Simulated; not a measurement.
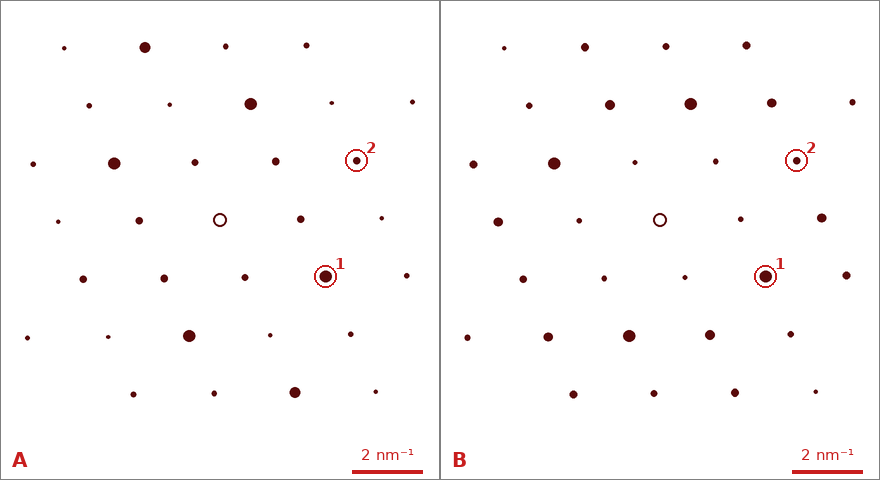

Kinematic electron diffraction patterns (120 kV, B = 0.5 Å², same scale) along [111] of the run's own cell, for the start and the end of one relaxation of SiSb3 with the program, DFT, PAW plane waves, pbe. k mesh 6×6×5. The start is a generated model structure, and the relaxation ends in the nearest stationary point of its symmetry, not necessarily the ground state. Spot 1 is -2 1 1 and spot 2 is -1 -1 2 in both.

Start structure:

```
Sb Si
1.0
     6.36134    0.00000    0.00000
    -3.18067    5.50908    0.00000
     0.00000    0.00000    6.77937
Sb Si
6 2
Direct
  0.03000 0.37000 0.25000
  0.66000 0.03000 0.75000
  0.63000 0.66000 0.25000
  0.97000 0.63000 0.75000
  0.34000 0.97000 0.25000
  0.37000 0.34000 0.75000
  0.33330 0.66670 0.25000
  0.66660 0.33330 0.75000
```

Which pattern belongs to the start structure, and which to the relaxed one?

Answer. A is the start: its cell gives d(1) = 2.880 Å, d(2) = 2.319 Å and an angle of 51.6°. The spot positions hardly differ, so the intensities decide: those computed from the start structure match A, and B is the relaxed structure.

Name reflections whose intensity changes strongly on relaxation.

Answer. 2 -2 0 goes from 0.73 to 50 % of the strongest spot; 0 2 -2 goes from 0.55 to 31 % of the strongest spot; 0 1 -1 goes from 14 to 2.7 % of the strongest spot.

What did the relaxation do to the structure and the energy?

Answer. The cell was held fixed; with the mean shift removed, the atoms moved by up to 0.78 Å relative to the cell; the space group stayed P6_3/m (No. 176); the free energy fell by 3100 meV an atom.

The run behind this (8 atoms in its input) took 3.6 min on 2 threads of Arm Neoverse N1, with a peak memory of 0.67 GiB. Command: `dft run input.yaml --threads 2 --pin off --max-ram 2560MiB --backend cpu --events-out ev --progress --plain --runs-dir out`. The host was shared, and the program was a development build.
